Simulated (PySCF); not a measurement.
## Run report: C$_{2}$H$_{8}$SSi, NMR shielding calculation

The run: NMR shielding calculation of C$_{2}$H$_{8}$SSi. Method and program: GIAO PBE0/pcSseg-2 NMR shielding, non-relativistic, gas phase (PySCF 2.14.0).

The geometry comes from this level: PBE0-D3(BJ)/def2-SVP. Figures and captions count atoms from 1; the log counts them from 0 in places.

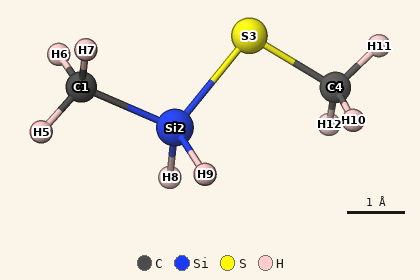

**Figure 1.** The structure (ball-and-stick view, seen at a tilt; atoms are numbered from 1 in the order of the input). Bond lengths as drawn: C–H 1.10 Å, C–S 1.82 Å, C–Si 1.87 Å, H–Si 1.50 Å and S–Si 2.14 Å.

Input file:
```
{"job": {"kind": "nmr", "xc": "PBE0", "basis": "pcSseg-2", "pop": false}, "charge": 0, "multiplicity": 1}
C     -2.170328     0.192049    -0.112414
Si    -0.400779    -0.407467    -0.233715
S      0.845990     1.083221     0.673125
C      2.470896     0.281467     0.486023
H     -2.860218    -0.553890    -0.536145
H     -2.301406     1.135556    -0.663133
H     -2.448395     0.361640     0.938807
H     -0.000094    -0.621152    -1.661607
H     -0.221486    -1.716975     0.472129
H      2.511792    -0.673553     1.029297
H      3.215308     0.964079     0.918342
H      2.718979     0.116339    -0.572458
```

The first line tells a small driver script what to run in PySCF; the rest is the geometry in Å.

Command:
```bash
OMP_NUM_THREADS=1 python <driver script> task.json out
```

What the program printed:
```
coarse grid: 10384 points
cycle   1  E = -768.4031996707  dE = -1.595e-02  |g| = 3.628e-01  |ddm| = 2.320e+00
cycle   2  E = -768.3986759385  dE =  4.524e-03  |g| = 3.804e-01  |ddm| = 5.861e-01
cycle   3  E = -768.4363288977  dE = -3.765e-02  |g| = 3.291e-02  |ddm| = 3.111e-01
cycle   4  E = -768.4365568011  dE = -2.279e-04  |g| = 9.275e-03  |ddm| = 3.172e-02
cycle   5  E = -768.4365760388  dE = -1.924e-05  |g| = 3.335e-03  |ddm| = 1.065e-02
cycle   6  E = -768.4365784540  dE = -2.415e-06  |g| = 8.508e-04  |ddm| = 2.731e-03
final grid: 89064 points
cycle   7  E = -768.4458538922  dE = -5.877e-05  |g| = 8.169e-03  |ddm| = 2.845e-02
cycle   8  E = -768.4458447846  dE =  9.108e-06  |g| = 1.005e-02  |ddm| = 1.127e-02
cycle   9  E = -768.4458692720  dE = -2.449e-05  |g| = 5.556e-04  |ddm| = 6.851e-03
cycle  10  E = -768.4458693352  dE = -6.319e-08  |g| = 2.421e-04  |ddm| = 6.695e-04
cycle  11  E = -768.4458693499  dE = -1.469e-08  |g| = 5.921e-05  |ddm| = 2.124e-04
cycle  12  E = -768.4458693508  dE = -8.811e-10  |g| = 8.724e-06  |ddm| = 4.886e-05
```

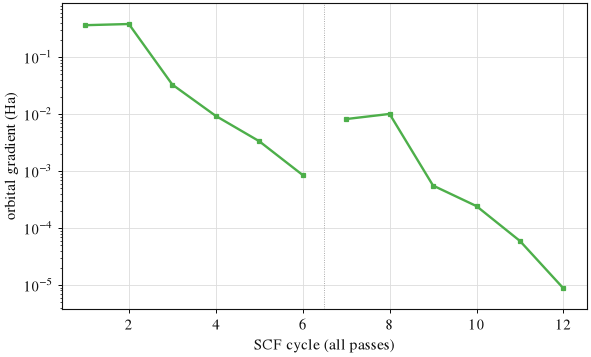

**Figure 2.** Convergence of the self-consistent field: orbital gradient against the SCF cycle. The dotted line marks the change from a coarse to the final integration grid. The first 6 cycles use a coarse grid, the final grid takes over at cycle 7, and the field converges after 12 cycles in all.

```
converged SCF energy = -768.4458693508

GIAO shielding tensors (ppm)
atom      isotropic    diamagn.    paramagn.     s11        s22        s33       span
  0 C      190.323     246.249     -55.925    185.986    188.882    196.102     10.116
  1 Si     359.121     879.768    -520.647    322.173    333.679    421.512     99.339
  2 S      693.992    1058.558    -364.566    602.176    605.923    873.879    271.703
  3 C      169.431     242.452     -73.021    157.965    160.759    189.570     31.605
  4 H       30.933      28.936       1.998     26.569     27.465     38.766     12.197
  5 H       30.791      30.011       0.779     26.281     28.833     37.257     10.976
  6 H       30.807      30.020       0.787     26.244     28.971     37.206     10.962
  7 H       26.462      30.197      -3.735     23.203     24.866     31.317      8.114
  8 H       26.479      30.231      -3.752     23.244     24.914     31.280      8.036
  9 H       29.206      29.383      -0.178     23.748     27.104     36.766     13.017
 10 H       29.195      28.013       1.182     23.586     26.480     37.520     13.934
 11 H       29.207      29.411      -0.204     23.745     27.093     36.785     13.040
```

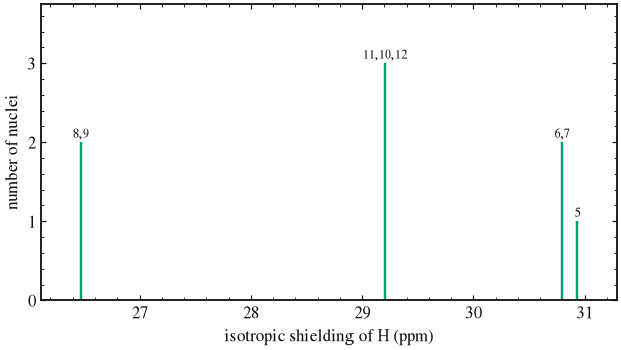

**Figure 3.** Isotropic shieldings of the hydrogen nuclei in this fixed geometry, labelled by atom number; shielding grows to the right, so chemical shift grows to the left. The least shielded is H8 (26.5 ppm), the most shielded H5 (30.9 ppm).

Summary:

```csv
quantity,value
outcome,converged
total energy,−768.445869 hartree
HOMO,−6.80 eV
LUMO,−0.05 eV
dipole moment,0.97 D
"isotropic shielding, C",169.4 to 190.3 ppm
"isotropic shielding, Si",359.1 ppm
"isotropic shielding, S",694.0 ppm
"isotropic shielding, H",26.5 to 30.9 ppm
hardware,"1 CPU thread, shared host"
wall time,52 s
peak memory,1 GiB
```

Hardware: one thread of Arm Neoverse N1. The machine was shared with other jobs.
